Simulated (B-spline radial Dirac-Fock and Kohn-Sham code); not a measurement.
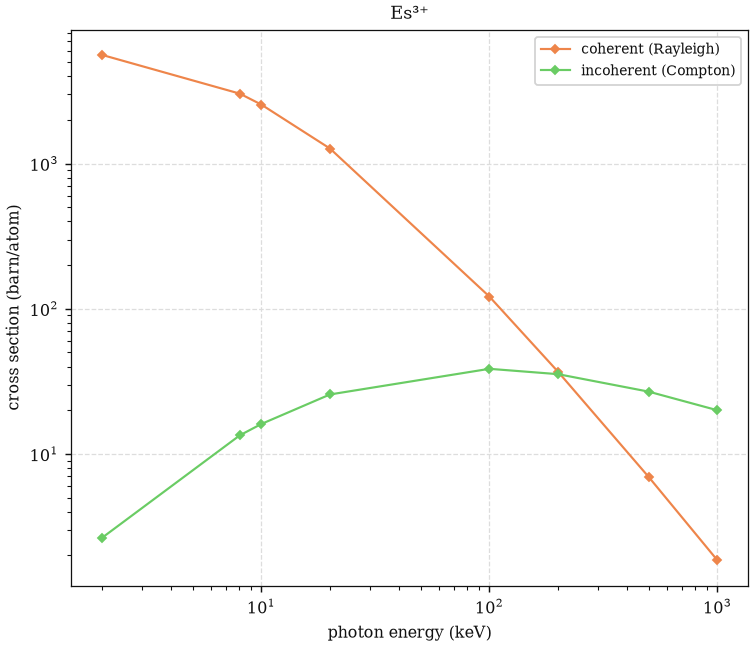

Coherent and incoherent photon scattering cross sections against photon energy, computed at the marked points and joined by straight lines. It refers to Es³⁺, configuration [Rn] 5f10, inside a Watson sphere of charge −3 and radius 3 Å that stands in for a crystal. Level of theory: Thomson × f² and Klein–Nishina × S on Dirac–Fock densities, without anomalous dispersion; calculated with a radial B-spline solver.

Question: What are the two cross sections at 1.000 MeV?

Answer: Coherent 1.85 b, incoherent 20.0 b.

Question: Where does Compton scattering overtake Rayleigh scattering?

Answer: Between 200 keV and 500 keV.
